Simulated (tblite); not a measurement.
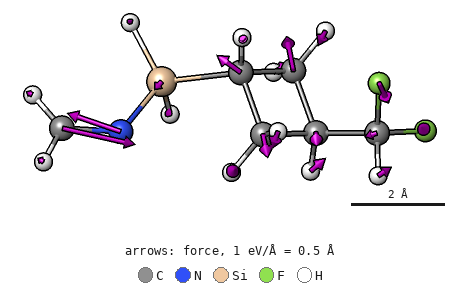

Starting geometry of C6H11F2NSi with the computed forces as purple arrows. A ball-and-stick model, seen from a free direction.

Theory: GFN2-xTB geometry optimisation, gas phase (tblite). 

Is this structure relaxed? If not, where do the atoms go?

It isn't relaxed: the largest force vector, on a C atom, is 3.30 eV/Å. The final displacements have little in common with the starting forces (cosine between the two patterns 0.14). Over 136 geometry steps the energy falls by 0.670 eV. The atom that moves furthest after the best rigid fit is an H atom (0.83 Å). Largest moves by element: H 0.83 Å, F 0.40 Å, Si 0.34 Å, N 0.30 Å, C 0.29 Å. Among the contacts that change: C–N 1.297 → 1.247 Å, N–Si 1.768 → 1.720 Å, C–F 1.392 → 1.356 Å, C–C 1.503 → 1.536 Å. Among the angles between lasting bonds that change: C–N–Si 123.2° → 135.4°, C–C–H 108.3° → 116.9°, N–Si–H 111.5° → 119.8°. Among other motions, torsion angles change about N–Si by about 25°, C–Si by about 20°.

Timing: the GFN2-xTB geometry optimisation behind this (21 atoms in its input) took 1.3 s on one thread of Arm Neoverse V1, with a peak memory of 0.18 GiB. The host was shared, so the time is rough.
